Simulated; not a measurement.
# Cu on the Si site in SiC: how the atoms around it move

Cu on the Si site in SiC, a crystal with space group F4̄3m: charge state +1, in a supercell of 54 atoms whose total spin moment was set to 2 μB. The atoms were relaxed with r²SCAN.

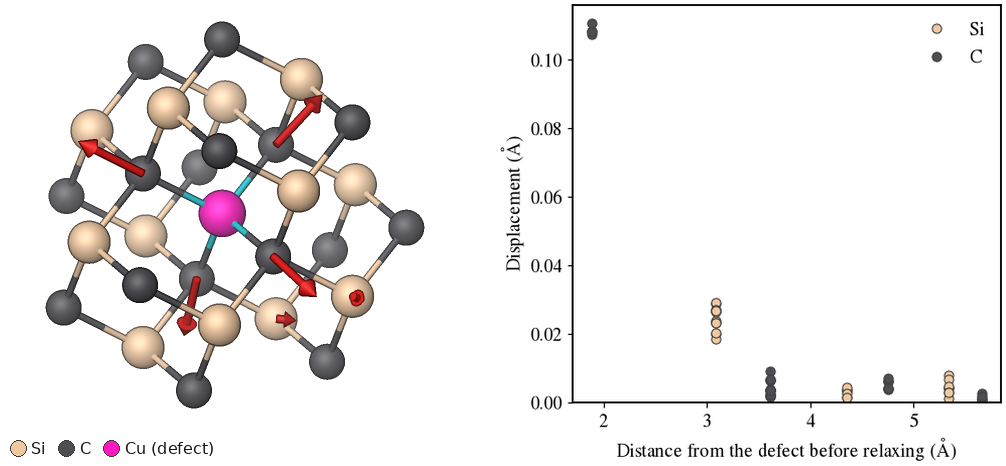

Left: the surroundings of the defect before relaxing, with arrows 14 times as long as the displacements. Right: how far each other atom moves.

The nearest neighbours of the Cu atom are four C. Their distance from it grows from 1.89 to 1.99 Å on average. The largest displacement of another atom is 0.11 Å; beyond 4.6 Å, half the shortest distance between a defect and its periodic image, no atom moves by more than 0.01 Å.

Run time: 5.4 min on 4 threads of Arm Neoverse V2, shared host (relaxation of atoms, r2SCAN, spin-polarised, CuSi26C27, 54 atoms, charge +1, k-mesh 2×2×2, cutoff 500 eV).
